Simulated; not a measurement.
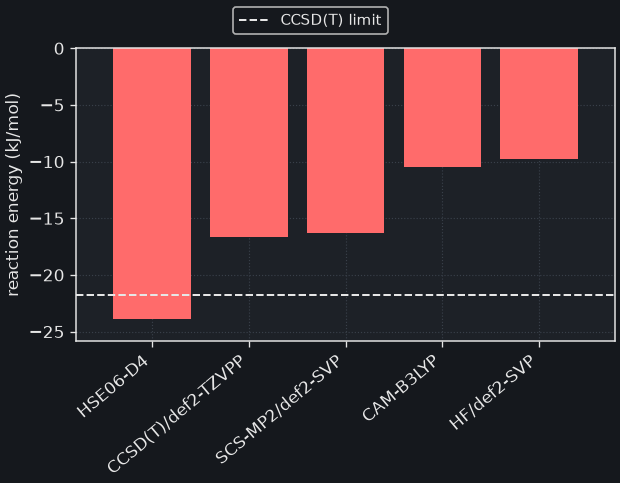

Electronic reaction energy of SiN₂H₅OCl (N[Si](N)(O)Cl) + HBr (Br) → SiNH₃OBrCl (N[Si](O)(Cl)Br) + NH₃ (N) (SMILES in brackets) at several levels (functionals in def2-TZVPP unless a basis is named), isolated molecules at PBE0-D4 triple-zeta geometries, minima by their frequencies, no zero-point or thermal terms. The line is frozen-core CCSD(T) at the basis limit (MP2 extrapolated from triple and quadruple zeta, plus CCSD(T) less MP2 in a smaller set). No dispersion term is added to CAM-B3LYP. The distance of CCSD(T)/def2-TZVPP, SCS-MP2/def2-SVP and HF/def2-SVP to the limit includes basis error. The limit lies 5.1 kJ/mol from CCSD(T)/def2-TZVPP, so the line itself is uncertain by a part of that.

Question: Which level comes closest to the line (CCSD(T) limit), and which misses most?

Answer: Closest HSE06-D4 (−23.9 kJ/mol), against −21.8 kJ/mol; farthest HF/def2-SVP (−9.7 kJ/mol).

Question: Give the values.

Answer:
| level | kJ/mol | less CCSD(T) limit |
| --- | --- | --- |
| HSE06-D4 | −23.9 | −2.1 |
| CCSD(T)/def2-TZVPP | −16.7 | 5.1 |
| SCS-MP2/def2-SVP | −16.3 | 5.5 |
| CAM-B3LYP | −10.5 | 11.3 |
| HF/def2-SVP | −9.7 | 12.1 |
| CCSD(T) limit | −21.8 | 0.0 |

Caveats: no scalar relativity up to krypton; outer-core shells are correlated without core-valence functions, which makes the correlated values less sure.
